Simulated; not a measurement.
# F₂H₂Si···NH₃···NH₃: what the fields show

```xyz
13

Si   -0.8680   -0.1928   -0.4325
H    -0.2468    1.1174   -0.7760
F    -1.6066   -0.9880   -1.6558
F    -0.1234   -1.1511    0.6750
H    -2.0787    0.1794    0.3681
H     0.6558    1.8151    1.6567
N     0.2192    1.3626    2.4588
H     0.9004   -0.5674   -2.5601
N     0.9097   -0.9088   -1.5991
H     0.3316    0.3603    2.3123
H    -0.7808    1.5398    2.3667
H     0.8903   -1.9280   -1.6386
H     1.7972   -0.6386   -1.1754
```

Level of theory: RKS PBE0-D4/def2-SVP.

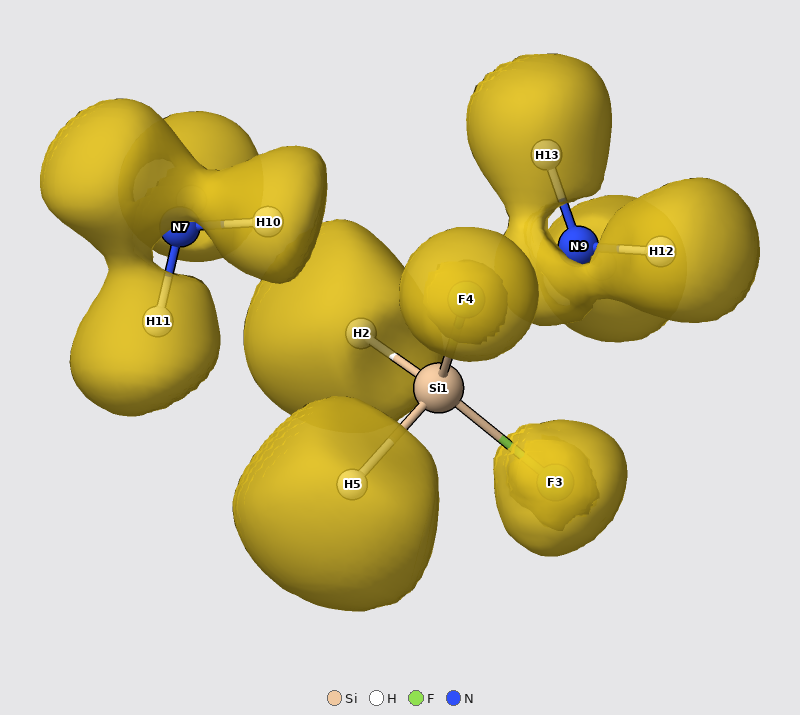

Figure 1. Isosurface of the electron localisation function at 0.8 (yellow), seen at a tilt. Core shells and regions of very low density are left out.

> What do the ELF domains correspond to?

The surface consists of two regions around hydrogen nuclei, two regions wrapped around F (its lone pairs, merged into a ring or cap) and two joined regions spread over several atoms (H, N), in which their bonds and any lone pairs are merged. Along the contacts the grid gives the following. Si1···N9 (2.24 Å): the ELF peaks at about 0.95 in the valence shell of N, 0.7 Å from its nucleus, and is about 0.60 at the midpoint. Si–F (1.64 Å): the ELF peaks at about 0.85 in the valence shell of F, 0.6 Å from its nucleus, and is about 0.45 at the midpoint.

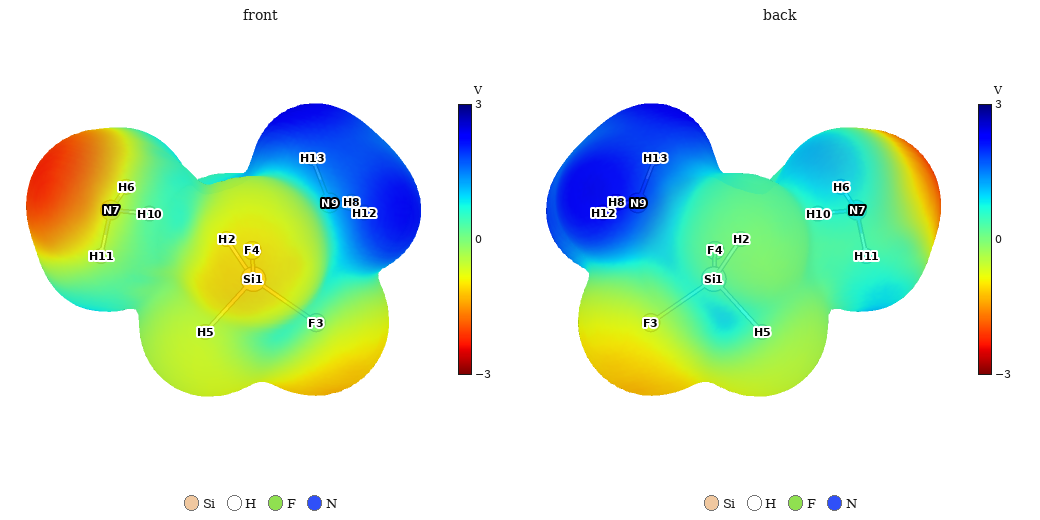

Figure 2. The molecular electrostatic potential painted on the density surface at 0.002 e/bohr³, seen from the front and from behind; the colour scale runs from red (negative) to blue (positive).

> Which sites attract a positive test charge, and which a negative one?

A positive charge is drawn to the negative regions and a negative charge to the positive ones. The most negative region (about −2.3 V) lies over N7, the most positive (about +2.4 V) over H8 and H13. N7 is a likely acceptor of a hydrogen bond.

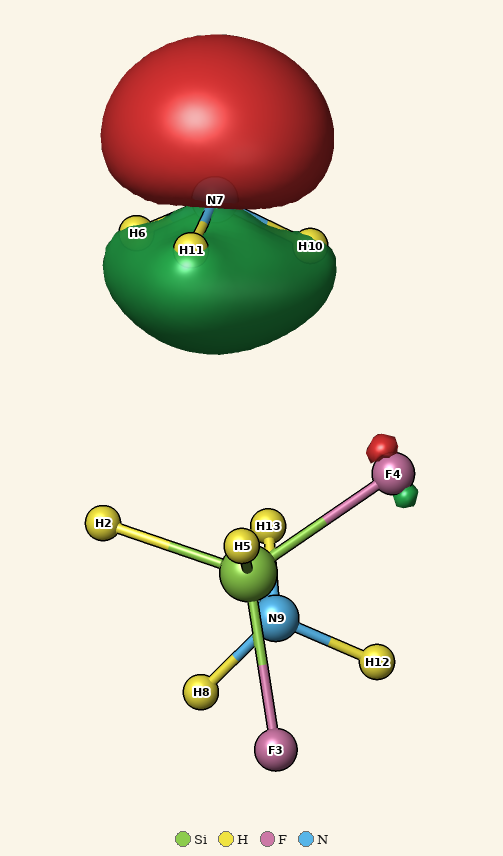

Figure 3. The HOMO at ±0.15 Å⁻³ᐟ² (green and red are the two phases), seen at an oblique angle.

> Where does this orbital lie, and at what energy?

Its weight (Hirshfeld) is mainly on N7 (about 80 %); largely a lone pair of N7. Its energy is −7.04 eV.

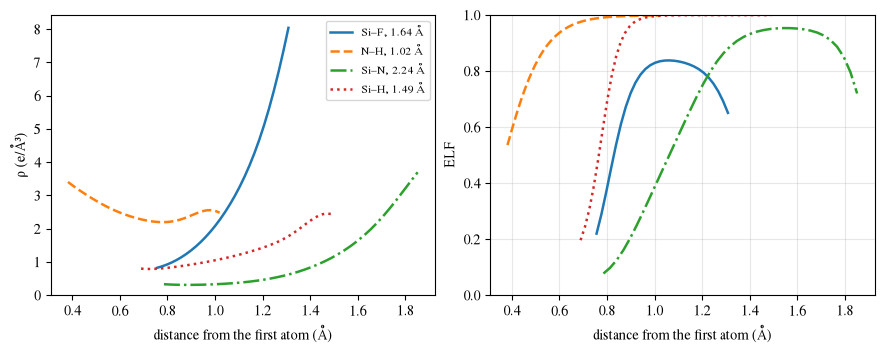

Figure 4. Electron density and ELF along straight lines between neighbouring atoms. The curves leave out the atomic cores.

> What can be read from the curves?

Si–F (1.64 Å): ρ at the midpoint is about 0.98 e/Å³; the ELF peaks at about 0.85 in the valence shell of F, 0.6 Å from its nucleus, and is about 0.45 at the midpoint.
N–H (1.02 Å): ρ is about 2.8 e/Å³ halfway; the ELF climbs to about 1 towards the hydrogen, as it does in any bond to H: an ordinary covalent bond to hydrogen.
Si1···N9 (2.24 Å): the density falls to about 0.31 e/Å³ on the way; the ELF peaks at about 0.95 in the valence shell of N, 0.7 Å from its nucleus, and is about 0.60 at the midpoint.
Si–H (1.49 Å): ρ at the midpoint is about 0.79 e/Å³; the ELF climbs to about 1 towards the hydrogen.

The PBE0-D4/def2-SVP relaxation behind this (13 atoms in its input) needed 79 s on 2 threads of Arm Neoverse V1, with a peak memory of 0.26 GiB. Launch command: `dft run input.yaml --threads 2 --pin off --max-ram 3072MiB --backend cpu --events-out ev --progress --plain --runs-dir out`. The host was shared, so the time is rough. The program was a development build.
